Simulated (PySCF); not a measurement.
Consider C5H5CuIN (Cu(py)I).

Input

```
{"job": {"kind": "uv", "xc": "CAM-B3LYP", "basis": "def2-SVPD", "ip": true, "nstates": 15}, "charge": 0, "multiplicity": 1}
Cu     0.008088    -0.023768    -2.788427
N      0.005691    -0.011612    -0.864678
C      0.789300    -0.852482    -0.172969
C      0.815266    -0.873686     1.215786
C     -0.001841     0.010052     1.916471
C     -0.815119     0.882759     1.197765
C     -0.781700     0.840103    -0.190259
H      1.414545    -1.529650    -0.759921
H      1.469988    -1.576250     1.733895
H     -0.004960     0.018388     3.008914
H     -1.472466     1.593421     1.701413
H     -1.404042     1.507828    -0.790859
I      0.007891    -0.037212    -5.184940
```

Run with:

```sh
OMP_NUM_THREADS=1 python probes_run.py task.json out
```

Geometry: PBE0-D3(BJ)/def2-SVP; core potentials replace the inner electrons of I.

All numbers below come from CAM-B3LYP/def2-SVPD, SCF density, gas phase, scalar-relativistic core potentials on the heavy atoms (PySCF).

> What will maps of the electron density and electron localisation function show?

C–N (1.34 Å): ρ is about 2.4 e/Å³ halfway; the ELF peaks at about 0.90 between the atoms (a covalent bond).
C–C (1.39 Å): ρ is about 2.1 e/Å³ halfway; the ELF peaks at about 0.95 between the atoms, as expected for a covalent bond.
Cu–N (1.92 Å): the density is about 0.68 e/Å³ at the midpoint; the ELF peaks at about 0.95 in the valence shell of N, 0.7 Å from its nucleus, and is about 0.20 at the midpoint.
Cu–I (2.40 Å): ρ at the midpoint is about 0.57 e/Å³, with its minimum of 0.5 e/Å³ about 1.0 Å from Cu; the ELF peaks at about 0.65 in the valence shell of I, 1.2 Å from its nucleus, and is about 0.60 at the midpoint.

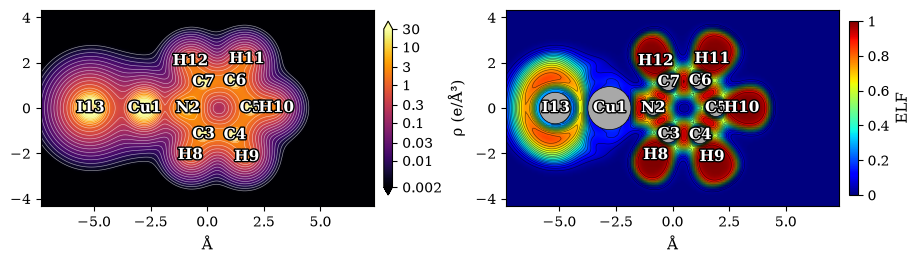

Computed electron density and electron localisation function on the molecular plane, in this order. Grey discs cover the atomic cores in the ELF map. 

The TDDFT CAM-B3LYP/def2-SVPD run behind this (13 atoms in its input) took 5 min of wall time on one thread of Arm Neoverse V1, with a peak memory of 1.4 GiB. The host was shared with other jobs, which can slow a run.
